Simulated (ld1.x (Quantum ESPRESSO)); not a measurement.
**Changing the settings of a PAW potential for Au**

One potential is built and tested. Then one design choice at a time is changed, to learn what it costs or gains.

Program: ld1.x (Quantum ESPRESSO) 7.5. Reference atom: revPBE, scalar-relativistic, spherical and spin-unpolarised. All values are calculated.

1 further run of the same task is left out (it didn't finish).

### 1 Starting point

Typed settings, in words:

```json
{
 "element": "gold (Au, Z = 79)",
 "type": "PAW",
 "frozen core": "[Kr] 4d10 4f14",
 "valence charge": "19",
 "reference configuration": "5s2 5p6 5d10 6s1 6p0",
 "partial waves": "5s (bound): rcut 1.20, rcutus 1.40 bohr; 6s (bound): rcut 1.20, rcutus 1.40 bohr; 5p (bound): rcut 1.60, rcutus 1.70 bohr; 6p (bound, empty): rcut 1.60, rcutus 1.70 bohr; 5d (bound): rcut 1.35, rcutus 1.85 bohr; 5d channel at -0.2 Ry: rcut 1.35, rcutus 1.85 bohr",
 "local potential": "all-electron potential smoothed inside 1.40 bohr (lloc = -1)",
 "core correction": "Bessel-smoothed model core inside 1.45 bohr",
 "augmentation charge": "BESSEL, radius 0.95 bohr"
}
```

An earlier all-electron run gives the scale for the radii.

All-electron outer shells of the reference configuration (revPBE, scalar-relativistic, ld1.x):

```
shell  level (eV)  outermost node (bohr)  outermost maximum (bohr)
   4d     -325.82                   0.20                      0.41
   5s     -108.26                   0.48                      0.84
   4f      -81.01                      –                      0.37
   5p      -59.70                   0.52                      0.96
   5d       -6.81                   0.56                      1.21
   6s       -5.65                   1.11                      2.32
   6p       -0.75                   1.32                      3.74
```

### 2 The first potential

Au.in reads:

```
 &input
   title='Au', zed=79., rel=1, dft='REVPBE', iswitch=3,
   config='[Xe] 4f14 5d10 6s1 6p0',
   nld=3, rlderiv=2.00, eminld=-10.0, emaxld=5.0, deld=0.04
 /
 &inputp
   pseudotype=3, lpaw=.true., tm=.true., lloc=-1, rcloc=1.40,
   nlcc=.true., new_core_ps=.true., rcore=1.45,
   which_augfun='BESSEL', rmatch_augfun=0.95,
   file_pseudopw='Au.UPF', file_wfcaegen='ae.wfc', file_wfcncgen='nc.wfc', file_beta='beta', file_chi='chi', file_wfcusgen='us.wfc'
 /
6
5S  1  0   2.00   0.00  1.20  1.40  0.0
6S  2  0   1.00   0.00  1.20  1.40  0.0
5P  2  1   6.00   0.00  1.60  1.70  0.0
6P  3  1   0.00   0.00  1.60  1.70  0.0
5D  3  2  10.00   0.00  1.35  1.85  0.0
5D  3  2   0.00  -0.20  1.35  1.85  0.0
 &test
   configts(1)='5s2 5p6 5d10 6s1 6p0'
 /
```

Launch:

```
$ ld1.x < Au.in > Au.out
```

Output in Au.out (without the banner and most projector matrices):

```text
     Program LD1 v.7.5
     --------------------------- All-electron run ----------------------------

     Au
     scalar relativistic calculation

     atomic number is 79.00
     dft =REVPBE   lsd =0 sic =0 latt =0  beta=0.20 tr2=1.0E-14
     Exchange-correlation= REVPBE
                           (   1   4   4   4   0   0   0)
     mesh =1279 r(mesh) = 100.03820 a.u. xmin = -7.00 dx = 0.01250
     1 Ry =  13.60569312 eV, c = 137.03599908

     n l     nl                  e(Ry)          e(Ha)          e(eV)
     1 0     1S 1( 2.00)     -5937.9847     -2968.9924    -80790.3980
     2 0     2S 1( 2.00)     -1047.6703      -523.8352    -14254.2807
     2 1     2P 1( 6.00)      -905.5090      -452.7545    -12320.0779
     3 0     3S 1( 2.00)      -247.2740      -123.6370     -3364.3335
     3 1     3P 1( 6.00)      -206.0495      -103.0247     -2803.4457
     4 0     4S 1( 2.00)       -53.6700       -26.8350      -730.2177
     4 1     4P 1( 6.00)       -40.1563       -20.0781      -546.3543
     3 2     3D 1(10.00)      -162.0776       -81.0388     -2205.1787
     5 0     5S 1( 2.00)        -7.9570        -3.9785      -108.2600
     5 1     5P 1( 6.00)        -4.3876        -2.1938       -59.6968
     4 2     4D 1(10.00)       -23.9473       -11.9737      -325.8201
     4 3     4F 1(14.00)        -5.9544        -2.9772       -81.0136
     5 2     5D 1(10.00)        -0.5003        -0.2502        -6.8075
     6 0     6S 1( 1.00)        -0.4155        -0.2077        -5.6525
     6 1     6P 1( 0.00)        -0.0548        -0.0274        -0.7455

     final scf error:  5.0E-15 reached in  34 iterations

     Etot =  -38024.533135 Ry,  -19012.266567 Ha, -517350.128978 eV

     Ekin =   42557.360053 Ry,   21278.680027 Ha,  579022.381012 eV
     Encl =  -94629.351114 Ry,  -47314.675557 Ha,-1287497.911687 eV
     Eh   =   14772.830866 Ry,    7386.415433 Ha,  200994.603326 eV
     Exc  =    -725.372941 Ry,    -362.686470 Ha,   -9869.201630 eV

     normalization and overlap integrals

     s(1S/1S) =  1.000000  <r> =   0.0169  <r2> =    0.0004  r(max) =   0.0104
     s(2S/2S) =  1.000000  <r> =   0.0711  <r2> =    0.0060  r(max) =   0.0604
     s(2P/2P) =  1.000000  <r> =   0.0642  <r2> =    0.0050  r(max) =   0.0501
     s(3S/3S) =  1.000000  <r> =   0.1838  <r2> =    0.0386  r(max) =   0.1704
     s(3P/3P) =  1.000000  <r> =   0.1851  <r2> =    0.0397  r(max) =   0.1683
     s(4S/4S) =  1.000000  <r> =   0.4070  <r2> =    0.1869  r(max) =   0.3841
     s(4P/4P) =  1.000000  <r> =   0.4335  <r2> =    0.2136  r(max) =   0.4038
     s(3D/3D) =  1.000000  <r> =   0.1677  <r2> =    0.0329  r(max) =   0.1378
     s(5S/5S) =  1.000000  <r> =   0.9272  <r2> =    0.9649  r(max) =   0.8441
     s(5P/5P) =  1.000000  <r> =   1.0734  <r2> =    1.3045  r(max) =   0.9565
     s(4D/4D) =  1.000000  <r> =   0.4583  <r2> =    0.2427  r(max) =   0.4088
     s(4F/4F) =  1.000000  <r> =   0.4987  <r2> =    0.3015  r(max) =   0.3746
     s(5D/5D) =  1.000000  <r> =   1.6178  <r2> =    3.1775  r(max) =   1.2129
     s(6S/6S) =  1.000000  <r> =   2.8733  <r2> =    9.5723  r(max) =   2.3234
     s(6P/6P) =  1.000000  <r> =   5.2957  <r2> =   34.2881  r(max) =   3.7361

     ------------------------ End of All-electron run ------------------------

     --------------------- Generating PAW atomic setup --------------------

      Generating local potential from pseudized AE potential:
      Matching radius rcloc =   1.4000

      Local pseudo, rcloc= 1.392 Estimated cut-off energy=    13.20 Ry

      Computing core charge for nlcc:

       r > 1.46 : true rho core
      Core charge pseudized with two Bessel functions
      Integrated core pseudo-charge :   1.87
      Wfc-us  5S rcutus= 1.392  Estimated cut-off energy=    28.21 Ry
      Wfc-us  6S rcutus= 1.392  Estimated cut-off energy=    55.44 Ry
      Wfc-us  5P rcutus= 1.700  Estimated cut-off energy=    29.77 Ry
      Wfc-us  6P rcutus= 1.700  Estimated cut-off energy=    54.65 Ry
      Wfc-us  5D rcutus= 1.832  Estimated cut-off energy=    34.55 Ry
      Wfc-us  5D rcutus= 1.832  Estimated cut-off energy=    35.79 Ry

     Required augmentation: BESSEL   radius:    0.950000
     Suggested rho cutoff for augmentation: 108.52 Ry

     Estimated PAW energy = -963.232531 Ryd

     The PAW screened D coefficients
    20.73247     7.30075     0.00000     0.00000     0.00000     0.00000
     7.30075     2.54610     0.00000     0.00000     0.00000     0.00000
     0.00000     0.00000     1.83918     1.39043     0.00000     0.00000
     0.00000     0.00000     1.39043     0.42598     0.00000     0.00000
     0.00000     0.00000     0.00000     0.00000     0.24171     0.15938
     0.00000     0.00000     0.00000     0.00000     0.15938     0.10537

     The PAW descreened D coefficients (US)
    -0.73338    -0.60062     0.00000     0.00000     0.00000     0.00000
    -0.60062    -0.45223     0.00000     0.00000     0.00000     0.00000
     0.00000     0.00000     3.96676    -1.24708     0.00000     0.00000
     0.00000     0.00000    -1.24708    -0.90524     0.00000     0.00000
     0.00000     0.00000     0.00000     0.00000     3.03449     1.94427
     0.00000     0.00000     0.00000     0.00000     1.94427     1.24462

     ------------------- End of pseudopotential generation -------------------

     [... the all-electron block is printed once more ...]


     Computing logarithmic derivative in   2.01239
     Computing logarithmic derivative in   2.01239
     Computing the partial wave expansion
     R is outside the sphere for l=    0 j= 0.00
     R is outside the sphere for l=    0 j= 0.00
     R is outside the sphere for l=    1 j= 0.00
     R is outside the sphere for l=    1 j= 0.00
     R is outside the sphere for l=    2 j= 0.00
     R is outside the sphere for l=    2 j= 0.00

     ---------------------- Testing the pseudopotential ----------------------

     Au
     scalar relativistic calculation

     atomic number is 79.00   valence charge is 19.00
     dft = SLA  PW   REVX PBC   lsd =0 sic =0 latt =0  beta=0.20 tr2=1.0E-14
     mesh =1279 r(mesh) = 100.03820 xmin = -7.00 dx = 0.01250

     n l     nl             e AE (Ry)        e PS (Ry)    De AE-PS (Ry)
     1 0     5S   1( 2.00)       -7.95696       -7.95697        0.00001
     2 1     5P   1( 6.00)       -4.38763       -4.38763       -0.00000
     3 2     5D   1(10.00)       -0.50034       -0.50034       -0.00000
     2 0     6S   1( 1.00)       -0.41545       -0.41545       -0.00000
     3 1     6P   1( 0.00)       -0.05479       -0.05479        0.00000

     eps = 3.5E-15  iter =  8

     Etot =  -38024.533135 Ry,  -19012.266567 Ha, -517350.128978 eV
     Etotps =  -963.232546 Ry,    -481.616273 Ha,  -13105.446434 eV

     Ekin =     460.204405 Ry,     230.102203 Ha,    6261.399913 eV
     Encl =    -931.769032 Ry,    -465.884516 Ha,  -12677.363507 eV
     Ehrt =     233.705038 Ry,     116.852519 Ha,    3179.719024 eV
     Ecxc =    -725.372958 Ry,    -362.686479 Ha,   -9869.201864 eV
     (Ecc =      -2.177922 Ry,      -1.088961 Ha,     -29.632132 eV)

     ---------------------- End of pseudopotential test ----------------------
```

Run time: 2.8 s. Hardware: 1 thread, shared host. (Generation and the later configuration tests together.)

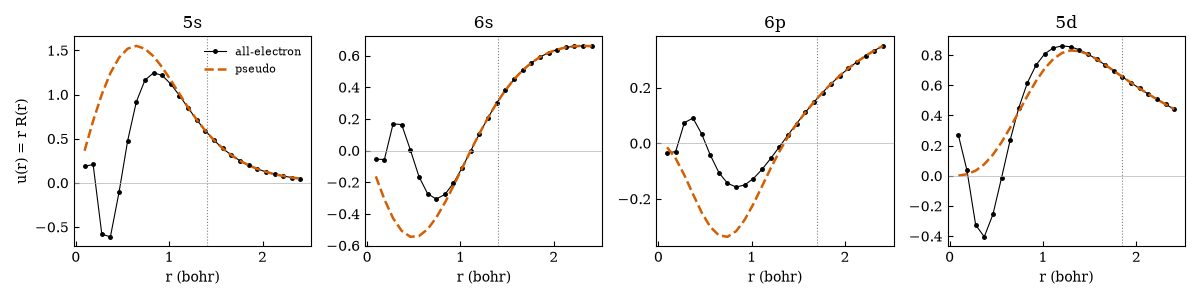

All-electron and pseudo partial waves (5s, 6s, 6p, 5d), with the matching radii dotted. The curves join 26 sampled radii, too few to resolve the innermost nodes.

### 3 Configuration tests

Au.test.in reads:

```
 &input
   title='Au', zed=79., rel=1, dft='REVPBE', iswitch=2,
   config='[Xe] 4f14 5d10 6s1 6p0'
 /
 &test
   file_pseudo='Au.UPF', nconf=8,
   configts(1)='5s2 5p6 5d10 6s1 6p0',
   configts(2)='5s2 5p6 5d10 6s0 6p0',
   configts(3)='5s2 5p6 5d9 6s0 6p0',
   configts(4)='5s2 5p6 5d8 6s0 6p0',
   configts(5)='5s2 5p6 5d10 6s0.5 6p0',
   configts(6)='5s2 5p6 5d7 6s0 6p0',
   configts(7)='5s2 5p6 5d10 6s0 6p1',
   configts(8)='5s2 5p6 5d9 6s2 6p0'
 /
```

Launch:

```
$ ld1.x < Au.test.in > Au.test.out
```

Au.test.out, the pseudopotential blocks:

```text
     ---------------------- Testing the pseudopotential ----------------------

     Au
     scalar relativistic calculation

     atomic number is 79.00   valence charge is 19.00
     dft =SLA  PW   REVX PBC   lsd =0 sic =0 latt =0  beta=0.20 tr2=1.0E-14
     mesh =1279 r(mesh) = 100.03820 xmin = -7.00 dx = 0.01250

     n l     nl             e AE (Ry)        e PS (Ry)    De AE-PS (Ry)
     1 0     5S   1( 2.00)       -7.95696       -7.95697        0.00001
     2 1     5P   1( 6.00)       -4.38763       -4.38763       -0.00000
     3 2     5D   1(10.00)       -0.50034       -0.50034       -0.00000
     2 0     6S   1( 1.00)       -0.41545       -0.41545       -0.00000
     3 1     6P   1( 0.00)       -0.05479       -0.05479        0.00000

     eps = 3.6E-15  iter =  8

     Etot =  -38024.533135 Ry,  -19012.266567 Ha, -517350.128974 eV
     Etotps =  -963.232546 Ry,    -481.616273 Ha,  -13105.446434 eV

     Ekin =     460.204405 Ry,     230.102203 Ha,    6261.399913 eV
     Encl =    -931.769032 Ry,    -465.884516 Ha,  -12677.363506 eV
     Ehrt =     233.705038 Ry,     116.852519 Ha,    3179.719024 eV
     Ecxc =    -725.372958 Ry,    -362.686479 Ha,   -9869.201864 eV
     (Ecc =      -2.177922 Ry,      -1.088961 Ha,     -29.632132 eV)

     ---------------------- End of pseudopotential test ----------------------

     ---------------------- Testing the pseudopotential ----------------------

     Au
     scalar relativistic calculation

     atomic number is 79.00   valence charge is 19.00
     dft =SLA  PW   REVX PBC   lsd =0 sic =0 latt =0  beta=0.20 tr2=1.0E-14
     mesh =1279 r(mesh) = 100.03820 xmin = -7.00 dx = 0.01250

     n l     nl             e AE (Ry)        e PS (Ry)    De AE-PS (Ry)
     1 0     5S   1( 2.00)       -8.58086       -8.58048       -0.00038
     2 1     5P   1( 6.00)       -5.01567       -5.01540       -0.00027
     3 2     5D   1(10.00)       -1.12013       -1.12008       -0.00004
     2 0     6S   1( 0.00)       -0.96047       -0.96051        0.00004
     3 1     6P   1( 0.00)       -0.48852       -0.48858        0.00005

     eps = 8.7E-15  iter = 11

     Etot =  -38023.850998 Ry,  -19011.925499 Ha, -517340.848034 eV
     Etotps =  -962.550115 Ry,    -481.275058 Ha,  -13096.161487 eV
     dEtot_ae =       0.682136 Ry
     dEtot_ps =       0.682431 Ry,   Delta E=      -0.000295 Ry

     Ekin =     459.459971 Ry,     229.729986 Ha,    6251.271374 eV
     Encl =    -919.126632 Ry,    -459.563316 Ha,  -12505.354892 eV
     Ehrt =     222.107271 Ry,     111.053636 Ha,    3021.923373 eV
     Ecxc =    -724.990726 Ry,    -362.495363 Ha,   -9864.001341 eV
     (Ecc =      -2.177922 Ry,      -1.088961 Ha,     -29.632132 eV)

     ---------------------- End of pseudopotential test ----------------------

     ---------------------- Testing the pseudopotential ----------------------

     Au
     scalar relativistic calculation

     atomic number is 79.00   valence charge is 19.00
     dft =SLA  PW   REVX PBC   lsd =0 sic =0 latt =0  beta=0.20 tr2=1.0E-14
     mesh =1279 r(mesh) = 100.03820 xmin = -7.00 dx = 0.01250

     n l     nl             e AE (Ry)        e PS (Ry)    De AE-PS (Ry)
     1 0     5S   1( 2.00)       -9.54649       -9.54624       -0.00026
     2 1     5P   1( 6.00)       -5.96838       -5.96820       -0.00018
     3 2     5D   1( 9.00)       -2.00288       -2.00282       -0.00006
     2 0     6S   1( 0.00)       -1.66100       -1.66117        0.00017
     3 1     6P   1( 0.00)       -1.06737       -1.06745        0.00008

     eps = 9.1E-15  iter = 11

     Etot =  -38022.298515 Ry,  -19011.149257 Ha, -517319.725420 eV
     Etotps =  -960.997493 Ry,    -480.498746 Ha,  -13075.036978 eV
     dEtot_ae =       2.234620 Ry
     dEtot_ps =       2.235054 Ry,   Delta E=      -0.000434 Ry

     Ekin =     457.983373 Ry,     228.991686 Ha,    6231.181225 eV
     Encl =    -900.685023 Ry,    -450.342511 Ha,  -12254.444019 eV
     Ehrt =     205.797994 Ry,     102.898997 Ha,    2800.024352 eV
     Ecxc =    -724.093837 Ry,    -362.046918 Ha,   -9851.798536 eV
     (Ecc =      -2.177922 Ry,      -1.088961 Ha,     -29.632132 eV)

     ---------------------- End of pseudopotential test ----------------------

     ---------------------- Testing the pseudopotential ----------------------

     Au
     scalar relativistic calculation

     atomic number is 79.00   valence charge is 19.00
     dft =SLA  PW   REVX PBC   lsd =0 sic =0 latt =0  beta=0.20 tr2=1.0E-14
     mesh =1279 r(mesh) = 100.03820 xmin = -7.00 dx = 0.01250

     n l     nl             e AE (Ry)        e PS (Ry)    De AE-PS (Ry)
     1 0     5S   1( 2.00)      -10.62399      -10.62449        0.00050
     2 1     5P   1( 6.00)       -7.02639       -7.02679        0.00040
     3 2     5D   1( 8.00)       -2.98032       -2.98053        0.00021
     2 0     6S   1( 0.00)       -2.43280       -2.43407        0.00127
     3 1     6P   1( 0.00)       -1.72925       -1.72945        0.00020

     eps = 1.8E-15  iter = 19

     Etot =  -38019.814532 Ry,  -19009.907266 Ha, -517285.929112 eV
     Etotps =  -958.512914 Ry,    -479.256457 Ha,  -13041.232567 eV
     dEtot_ae =       4.718603 Ry
     dEtot_ps =       4.719632 Ry,   Delta E=      -0.001029 Ry

     Ekin =     455.322822 Ry,     227.661411 Ha,    6194.982593 eV
     Encl =    -879.466351 Ry,    -439.733176 Ha,  -11965.749286 eV
     Ehrt =     188.659650 Ry,      94.329825 Ha,    2566.845303 eV
     Ecxc =    -723.029036 Ry,    -361.514518 Ha,   -9837.311177 eV
     (Ecc =      -2.177922 Ry,      -1.088961 Ha,     -29.632132 eV)

     ---------------------- End of pseudopotential test ----------------------

     ---------------------- Testing the pseudopotential ----------------------

     Au
     scalar relativistic calculation

     atomic number is 79.00   valence charge is 19.00
     dft =SLA  PW   REVX PBC   lsd =0 sic =0 latt =0  beta=0.20 tr2=1.0E-14
     mesh =1279 r(mesh) = 100.03820 xmin = -7.00 dx = 0.01250

     n l     nl             e AE (Ry)        e PS (Ry)    De AE-PS (Ry)
     1 0     5S   1( 2.00)       -8.25731       -8.25713       -0.00018
     2 1     5P   1( 6.00)       -4.69014       -4.69000       -0.00014
     3 2     5D   1(10.00)       -0.79984       -0.79981       -0.00002
     2 0     6S   1( 0.50)       -0.67965       -0.67967        0.00002
     3 1     6P   1( 0.00)       -0.25815       -0.25817        0.00002

     eps = 3.7E-15  iter = 11

     Etot =  -38024.260234 Ry,  -19012.130117 Ha, -517346.415971 eV
     Etotps =  -962.959524 Ry,    -481.479762 Ha,  -13101.731772 eV
     dEtot_ae =       0.272901 Ry
     dEtot_ps =       0.273023 Ry,   Delta E=      -0.000122 Ry

     Ekin =     459.912156 Ry,     229.956078 Ha,    6257.423657 eV
     Encl =    -925.722613 Ry,    -462.861307 Ha,  -12595.097794 eV
     Ehrt =     228.040032 Ry,     114.020016 Ha,    3102.642690 eV
     Ecxc =    -725.189098 Ry,    -362.594549 Ha,   -9866.700325 eV
     (Ecc =      -2.177922 Ry,      -1.088961 Ha,     -29.632132 eV)

     ---------------------- End of pseudopotential test ----------------------

     ---------------------- Testing the pseudopotential ----------------------

     Au
     scalar relativistic calculation

     atomic number is 79.00   valence charge is 19.00
     dft =SLA  PW   REVX PBC   lsd =0 sic =0 latt =0  beta=0.20 tr2=1.0E-14
     mesh =1279 r(mesh) = 100.03820 xmin = -7.00 dx = 0.01250

     n l     nl             e AE (Ry)        e PS (Ry)    De AE-PS (Ry)
     1 0     5S   1( 2.00)      -11.79268      -11.79492        0.00225
     2 1     5P   1( 6.00)       -8.16947       -8.17125        0.00178
     3 2     5D   1( 7.00)       -4.03579       -4.03682        0.00103
     2 0     6S   1( 0.00)       -3.26439       -3.26954        0.00515  !
     3 1     6P   1( 0.00)       -2.45821       -2.45877        0.00056

     eps = 5.6E-15  iter = 11

     Etot =  -38016.313398 Ry,  -19008.156699 Ha, -517238.293763 eV
     Etotps =  -955.010259 Ry,    -477.505129 Ha,  -12993.576510 eV
     dEtot_ae =       8.219736 Ry
     dEtot_ps =       8.222288 Ry,   Delta E=      -0.002551 Ry

     Ekin =     451.305929 Ry,     225.652964 Ha,    6140.329970 eV
     Encl =    -855.672589 Ry,    -427.836295 Ha,  -11642.018660 eV
     Ehrt =     171.176133 Ry,      85.588067 Ha,    2328.969940 eV
     Ecxc =    -721.819732 Ry,    -360.909866 Ha,   -9820.857760 eV
     (Ecc =      -2.177922 Ry,      -1.088961 Ha,     -29.632132 eV)

     ---------------------- End of pseudopotential test ----------------------

     ---------------------- Testing the pseudopotential ----------------------

     Au
     scalar relativistic calculation

     atomic number is 79.00   valence charge is 19.00
     dft =SLA  PW   REVX PBC   lsd =0 sic =0 latt =0  beta=0.20 tr2=1.0E-14
     mesh =1279 r(mesh) = 100.03820 xmin = -7.00 dx = 0.01250

     n l     nl             e AE (Ry)        e PS (Ry)    De AE-PS (Ry)
     1 0     5S   1( 2.00)       -8.12108       -8.12060       -0.00048
     2 1     5P   1( 6.00)       -4.55405       -4.55369       -0.00036
     3 2     5D   1(10.00)       -0.65965       -0.65956       -0.00009
     2 0     6S   1( 0.00)       -0.53273       -0.53270       -0.00003
     3 1     6P   1( 1.00)       -0.12775       -0.12778        0.00003

     eps = 4.0E-15  iter = 21

     Etot =  -38024.149533 Ry,  -19012.074766 Ha, -517344.909808 eV
     Etotps =  -962.848833 Ry,    -481.424417 Ha,  -13100.225749 eV
     dEtot_ae =       0.383602 Ry
     dEtot_ps =       0.383713 Ry,   Delta E=      -0.000112 Ry

     Ekin =     459.890042 Ry,     229.945021 Ha,    6257.122777 eV
     Encl =    -928.159643 Ry,    -464.079821 Ha,  -12628.255270 eV
     Ehrt =     230.634278 Ry,     115.317139 Ha,    3137.939207 eV
     Ecxc =    -725.213510 Ry,    -362.606755 Ha,   -9867.032463 eV
     (Ecc =      -2.177922 Ry,      -1.088961 Ha,     -29.632132 eV)

     ---------------------- End of pseudopotential test ----------------------

     ---------------------- Testing the pseudopotential ----------------------

     Au
     scalar relativistic calculation

     atomic number is 79.00   valence charge is 19.00
     dft =SLA  PW   REVX PBC   lsd =0 sic =0 latt =0  beta=0.20 tr2=1.0E-14
     mesh =1279 r(mesh) = 100.03820 xmin = -7.00 dx = 0.01250

     n l     nl             e AE (Ry)        e PS (Ry)    De AE-PS (Ry)
     1 0     5S   1( 2.00)       -8.17330       -8.17314       -0.00016
     2 1     5P   1( 6.00)       -4.59098       -4.59072       -0.00026
     3 2     5D   1( 9.00)       -0.65370       -0.65347       -0.00023
     2 0     6S   1( 2.00)       -0.48305       -0.48297       -0.00008
     3 1     6P   1( 0.00)       -0.07813       -0.07815        0.00002

     eps = 3.6E-15  iter = 11

     Etot =  -38024.405888 Ry,  -19012.202944 Ha, -517348.397702 eV
     Etotps =  -963.105601 Ry,    -481.552801 Ha,  -13103.719256 eV
     dEtot_ae =       0.127246 Ry
     dEtot_ps =       0.126945 Ry,   Delta E=       0.000301 Ry

     Ekin =     460.456104 Ry,     230.228052 Ha,    6264.824447 eV
     Encl =    -928.917738 Ry,    -464.458869 Ha,  -12638.569681 eV
     Ehrt =     230.384392 Ry,     115.192196 Ha,    3134.539335 eV
     Ecxc =    -725.028359 Ry,    -362.514179 Ha,   -9864.513357 eV
     (Ecc =      -2.177922 Ry,      -1.088961 Ha,     -29.632132 eV)

     ---------------------- End of pseudopotential test ----------------------
```

Energies count from the reference configuration 5s2 5p6 5d10 6s1 6p0; the error is all-electron less pseudo.

```tsv
valence configuration	charge	ΔE all-electron (eV)	error AE − PS (meV)
5s2 5p6 5d10 6s0 6p0	+1	9.281	-4.0
5s2 5p6 5d9 6s0 6p0	+2	30.404	-5.9
5s2 5p6 5d8 6s0 6p0	+3	64.200	-14
5s2 5p6 5d10 6s0.5 6p0	+0.5	3.713	-1.7
5s2 5p6 5d7 6s0 6p0	+4	111.835	-35
5s2 5p6 5d10 6s0 6p1	0	5.219	-1.5
5s2 5p6 5d9 6s2 6p0	0	1.731	+4.1
```

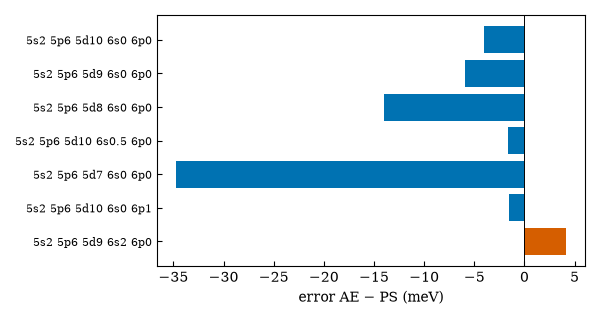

Error of the potential in each test configuration.

(Continued in part 2 of 2.)
